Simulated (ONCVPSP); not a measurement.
**F: generating and testing an ONCV potential**

Aim: build the potential from the settings below, then test how well it stands in for the atom: other configurations, scattering, ghost states and the plane-wave cutoff that it needs.

The numbers are computed with ONCVPSP 4.0.1.1 (patched build) (LDA (Perdew-Wang 92), scalar-relativistic, spin-unpolarised reference atom).

### Step 1. Settings

Typed settings, in words:

```
element                 : fluorine (F, Z = 9)
type                    : optimised norm-conserving Vanderbilt (ONCV)
frozen core             : [He]
valence charge          : 7
reference configuration : 2s2 2p5
partial waves           : 2s: rc 0.55 bohr, ncon 3, nbas 7, qcut 14.3 1/bohr, 2 projectors, debl 2.2 Ha; 2p: rc 0.95 bohr, ncon 4, nbas 8, qcut 16.3 1/bohr, 3 projectors, debl 2.7 Ha; d scattering state at 0.42 Ha: rc 1.00 bohr, ncon 4, nbas 8, qcut 11.1 1/bohr, 1 projector
local potential         : polynomial inside 0.45 bohr (lpopt 5, dvloc0 6 Ha)
core correction         : Teter function, fcfact 5.5, rcfact 1.65
```

### Step 2. The generation run

F.dat reads:

```
# ATOM AND REFERENCE CONFIGURATION
# atsym  z   nc   nv     iexc    psfile
  F 9.00    1    2  -001012      upf
#
#   n    l    f
    1    0    2.00
    2    0    2.00
    2    1    5.00
#
# PSEUDOPOTENTIAL AND OPTIMIZATION
# lmax
    2
#
#   l,   rc,      ep,       ncon, nbas, qcut
    0    0.55    0.00    3    7   14.30
    1    0.95    0.00    4    8   16.30
    2    1.00    0.42    4    8   11.10
#
# LOCAL POTENTIAL
# lloc, lpopt,  rc(5),   dvloc0
    4    5    0.45    6.00
#
# VANDERBILT-KLEINMAN-BYLANDER PROJECTORs
# l, nproj, debl
    0    2    2.20
    1    3    2.70
    2    1    3.30
#
# MODEL CORE CHARGE
# icmod, fcfact, rcfact
    3    5.50    1.65
#
# LOG DERIVATIVE ANALYSIS
# epsh1, epsh2, depsh
   -3.00    5.00    0.02
#
# OUTPUT GRID
# rlmax, drl
    6.00    0.01
#
# TEST CONFIGURATIONS
# ncnf
    4
# nvcnf
#   n    l    f
    2
    2    0    2.00
    2    1    4.00
#
    2
    2    0    2.00
    2    1    3.00
#
    2
    2    0    2.00
    2    1    2.00
#
    2
    2    0    2.00
    2    1    1.00
#
```

Launch:

```
$ oncvpsp.x < F.dat > F.out
```

Output in F.out (without the consistency checks and plot data):

```text
ONCVPSP  (Optimized Norm-Conservinng Vanderbilt PSeudopotential)
scalar-relativistic version 4.0.1.1, modified

#   n    l    f        energy (Ha)
    1    0    2.00    -2.4215805E+01
    2    0    2.00    -1.0895829E+00
    2    1    5.00    -4.1509348E-01

Reference configufation results
  iterations    19
  all-electron total energy (Ha)   -9.91888721D+01

Begin loop to  construct optimized pseudo wave functions
and semi-local pseudopoentials for all angular momenta

   Wellstate for l =  0  n =  3
     eigenvalue =   1.1104
     asymptotic potential =   1.6104
     half-point radius =  2.2514

Calculating optimized projector #   1

 for l=   0

    Fraction of norm inside rc  0.129060
    Optimizing pswf for qcut=  14.28 a_B^-1,  ecut= 102.00 Ha
    Residual kinetic energy error=  1.92D-04 Ha

    Energy error per electron        Cutoff
         Ha          eV             Ha
         0.01000     0.27211       38.68
         0.00100     0.02721       54.53
         0.00010     0.00272      278.31
         0.00001     0.00027      677.44

Calculating optimized projector #   2

 for l=   0

    Fraction of norm inside rc  0.035295
    Optimizing pswf for qcut=  14.28 a_B^-1,  ecut= 102.00 Ha
    Residual kinetic energy error=  3.03D-04 Ha

    Energy error per electron        Cutoff
         Ha          eV             Ha
         0.01000     0.27211       40.97
         0.00100     0.02721       73.87
         0.00010     0.00272      286.83
         0.00001     0.00027      835.56

   Wellstate for l =  1  n =  4
     eigenvalue =   2.2849
     asymptotic potential =   2.7849
     half-point radius =  3.1453

   Wellstate for l =  1  n =  4
     eigenvalue =   4.9849
     asymptotic potential =   5.4849
     half-point radius =  2.0753

Calculating optimized projector #   1

 for l=   1

    Fraction of norm inside rc  0.491753
    Optimizing pswf for qcut=  16.31 a_B^-1,  ecut= 133.00 Ha
    Residual kinetic energy error=  3.05D-08 Ha

    Energy error per electron        Cutoff
         Ha          eV             Ha
         0.01000     0.27211       57.21
         0.00100     0.02721       77.17
         0.00010     0.00272       94.03
         0.00001     0.00027      107.27

Calculating optimized projector #   2

 for l=   1

    Fraction of norm inside rc  0.068717
    Optimizing pswf for qcut=  16.31 a_B^-1,  ecut= 133.00 Ha
    Residual kinetic energy error=  3.94D-08 Ha

    Energy error per electron        Cutoff
         Ha          eV             Ha
         0.01000     0.27211       49.69
         0.00100     0.02721       72.73
         0.00010     0.00272       91.84
         0.00001     0.00027      106.75

Calculating optimized projector #   3

 for l=   1

    Fraction of norm inside rc  0.074751
    Optimizing pswf for qcut=  16.31 a_B^-1,  ecut= 133.00 Ha
    Residual kinetic energy error=  2.77D-07 Ha

    Energy error per electron        Cutoff
         Ha          eV             Ha
         0.01000     0.27211       59.66
         0.00100     0.02721       82.13
         0.00010     0.00272      100.68
         0.00001     0.00027      115.80

   Wellstate for l =  2  n =  3
     eigenvalue =   0.4200
     asymptotic potential =   0.9200
     half-point radius =  6.1250

Calculating optimized projector #   1

 for l=   2

    Fraction of norm inside rc  0.001658
    Optimizing pswf for qcut=  11.11 a_B^-1,  ecut=  61.72 Ha
    Residual kinetic energy error=  5.75D-08 Ha

    Energy error per electron        Cutoff
         Ha          eV             Ha
         0.01000     0.27211        1.70
         0.00100     0.02721        6.47
         0.00010     0.00272       18.01
         0.00001     0.00027       33.02

Construct Vanderbilt / Kleinmman-Bylander projectors

B matrix Hermiticity error, ll=   0
   1   2    1.2420E-04

  Orthonormal projector coefficients -6.5431E+01  1.1518E+01

B matrix Hermiticity error, ll=   1
   1   2   -1.5384E-04
   1   3   -3.4462E-04
   2   3   -9.9786E-05

  Orthonormal projector coefficients -1.0360E+01 -3.6057E+00 -6.1634E-01

Model core correction analysis
  based on d2Exc/dn_idn_j

d2excae - all-electron derivatives

   -5.259464D-02   -4.621382D-02
   -4.621484D-02   -4.506321D-02

d2excps - pseudofunction derivatives with no core correction

   -5.356032D-02   -4.924208D-02
   -4.924279D-02   -4.824287D-02

rms 2nd derivative error    2.710243E-03

rmatch, rhocmatch    0.3180   22.1034

Teter function model core charge with specified parameters

d2excps - pseudofunction derivatives with core correction

   -5.135263D-02   -4.617483D-02
   -4.617587D-02   -4.375366D-02

rms 2nd derivative error    9.028495E-04

Pseudoatom total energy  -24.190630

Diagnostic tests using Vanderbilt-Kleinman-Bylander pseudopotentials
  1 or more projectors used as specified by nproj input data

   l    rcore       rmatch      e in        delta e   norm test  slope test

   0   0.5513508   0.5680910  -1.0895829  -0.0001132   1.0000437   1.0002027
   0   0.5513508   0.5680910   1.1104171  -0.0014316   1.0005097   1.0005097

   1   0.9502639   0.9791160  -0.4150935  -0.0000431   1.0000463   0.9999765
   1   0.9502639   0.9791160   2.2849065  -0.0000237   1.0002080   1.0002080
   1   0.9502639   0.9791160   4.9849065   0.0000043   1.0003289   1.0003289

   2   1.0028271   1.0332751   0.4200000   0.0000437   1.0000021   1.0000021

 Testing for bound ghosts
   n   l    E NL Schr. Eq   E Basis Diag.   E Cutoff

       0                      -16.353645    610.27  WARNING - GHOST(-)
   1   0       -1.089696       -0.661612    610.27

   2   1       -0.415137       -0.378025    436.39

 Testing for highly-localized positive-energy ghosts
       l    <radius>/rc     E Basis Diag.   E Cutoff

Test configuration 0

   n   l     f        eae           eps        diff
   1   0  2.0000  -24.21580463
   2   0  2.0000   -1.08958287   -1.08969609   -1.13D-04
   2   1  5.0000   -0.41509348   -0.41513657   -4.31D-05

    Total energies and differences
      AE_ref= -9.91888721D+01  AE_tst= -9.91888721D+01  dif=  0.00D+00
      PS_ref= -2.41906301D+01  PS_tst= -2.41906301D+01  dif=  3.55D-14
      PSP excitation error= -3.55D-14

Test configuration 1

   n   l     f        eae           eps        diff
   1   0  2.0000  -24.97733168
   2   0  2.0000   -1.73003278   -1.73024347   -2.11D-04
   2   1  4.0000   -1.04586209   -1.04589573   -3.36D-05

    Total energies and differences
      AE_ref= -9.91888721D+01  AE_tst= -9.84701333D+01  dif=  7.19D-01
      PS_ref= -2.41906301D+01  PS_tst= -2.34718009D+01  dif=  7.19D-01
      PSP excitation error= -9.04D-05

Test configuration 2

   n   l     f        eae           eps        diff
   1   0  2.0000  -25.93603064
   2   0  2.0000   -2.48476370   -2.48490189   -1.38D-04
   2   1  3.0000   -1.80514109   -1.80505068    9.04D-05

    Total energies and differences
      AE_ref= -9.91888721D+01  AE_tst= -9.70546157D+01  dif=  2.13D+00
      PS_ref= -2.41906301D+01  PS_tst= -2.20562316D+01  dif=  2.13D+00
      PSP excitation error= -1.42D-04

Test configuration 3

   n   l     f        eae           eps        diff
   1   0  2.0000  -27.07676834
   2   0  2.0000   -3.33555757   -3.33523399    3.24D-04
   2   1  2.0000   -2.67718527   -2.67680812    3.77D-04

    Total energies and differences
      AE_ref= -9.91888721D+01  AE_tst= -9.48224572D+01  dif=  4.37D+00
      PS_ref= -2.41906301D+01  PS_tst= -1.98242098D+01  dif=  4.37D+00
      PSP excitation error= -5.51D-06

Test configuration 4

   n   l     f        eae           eps        diff
   1   0  2.0000  -28.39003923
   2   0  2.0000   -4.27025863   -4.26894511    1.31D-03
   2   1  1.0000   -3.65082354   -3.65028753    5.36D-04

    Total energies and differences
      AE_ref= -9.91888721D+01  AE_tst= -9.16665516D+01  dif=  7.52D+00
      PS_ref= -2.41906301D+01  PS_tst= -1.66687013D+01  dif=  7.52D+00
      PSP excitation error=  3.92D-04
```

It took 5.2 s on 1 thread of Neoverse-N1, shared host.

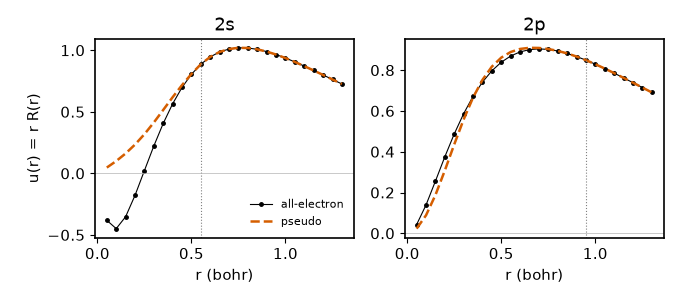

All-electron and pseudo partial waves (2s, 2p), with the matching radii dotted. The curves join 26 sampled radii.

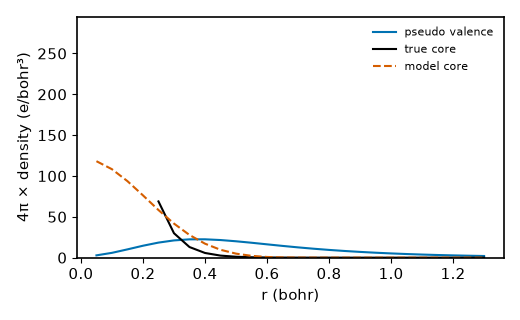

Valence density, true core and model core. The true core is left out near the nucleus, where the program caps it.

### Step 3. The configuration tests of the same run

Energies count from the reference configuration 2s2 2p5; the error is all-electron less pseudo.

| valence configuration | charge | ΔE all-electron (eV) | error AE − PS (meV) |
| --- | --- | --- | --- |
| 2s2 2p4 | +1 | 19.558 | -2.5 |
| 2s2 2p3 | +2 | 58.076 | -3.9 |
| 2s2 2p2 | +3 | 118.816 | -0.1 |
| 2s2 2p1 | +4 | 204.693 | +11 |

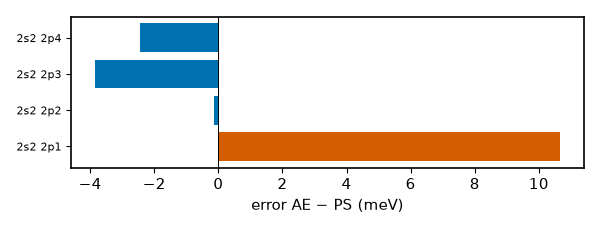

Error of the potential in each test configuration.

### Step 4. Does it scatter like the atom?

Taken from the files of the generation run. The phase is arctan(r·R′/R) of the radial function R, unwrapped, with energies in Ha. A pole is an energy at which the radial function vanishes at the test radius. The pseudo phase is shifted by a multiple of π to meet the all-electron one at the reference energy. Levels narrower than the energy grid can be missing from the poles. The last column is the largest difference on the grid between −0.5 and +0.5 Ha.

| channel | radius (bohr) | reference (Ha) | poles AE | poles PS | window around the reference with phases within 0.05 rad (Ha) | largest difference near zero (rad) |
| --- | --- | --- | --- | --- | --- | --- |
| s | 0.56 | -1.09 | none | none | the whole range | 0.000 |
| p | 0.96 | -0.42 | 2.50 | 2.50 | the whole range | 0.000 |
| d | 1.01 | 0.42 | none | none | the whole range | 0.000 |

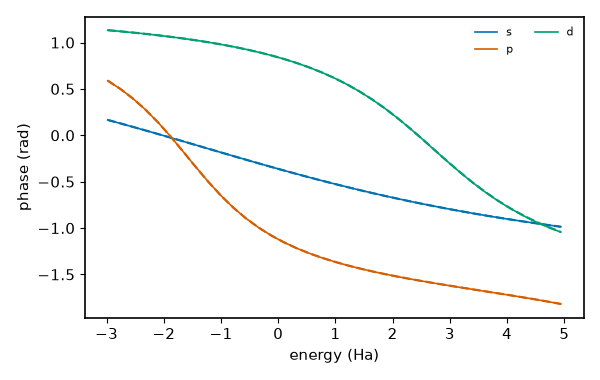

All-electron (solid) and pseudo (dashed) phases against energy.

### Step 5. Plane-wave cutoff and ghosts

Read off the output, the cutoffs (Ha) at which the residual kinetic energy of the hardest occupied pseudo-wave falls to 1 and 0.1 mHa per electron: 77 Ha and 278 Ha.

The program's own ghost test: GHOST(-) flagged for s at -445.0 eV; no localised positive-energy state flagged.

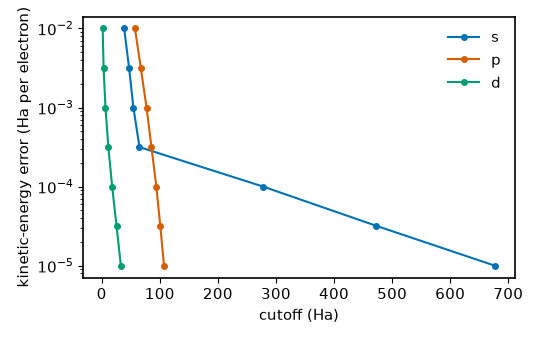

Convergence profile of the first projector's wave in each channel.

### Step 6. Outcome

| quantity | value |
| --- | --- |
| cutoffs for 1 and 0.1 mHa per electron, occupied waves | 77 Ha and 278 Ha |
| bound ghosts | s at -445.01 eV |
| GHOST(+) flags | none at low energy |
| largest test error (AE − PS) | +11 meV, for 2s2 2p1 |
| largest phase difference near zero energy, channels read | 0.000 rad |
| rms error of d²Exc/dn², without and with the model core | 2.71 and 0.90 mHa |

**Reading.** It has a bound ghost (s), a state that the atom doesn't have, and that rules the file out. By total energies transferability is good: the largest error is 11 meV on 204.7 eV, for 2s2 2p1. Atomic tests can pass in spite of a ghost, since they solve only for the levels asked. The potential is very hard: the looser tolerance needs 77 Ha. The tighter tolerance needs 278 Ha, and converged work needs a cutoff nearer that. At the looser tolerance the 2p wave is the slowest; 2s needs 55 Ha. Near zero energy the phases of the channels with partial waves agree within 0.001 rad.
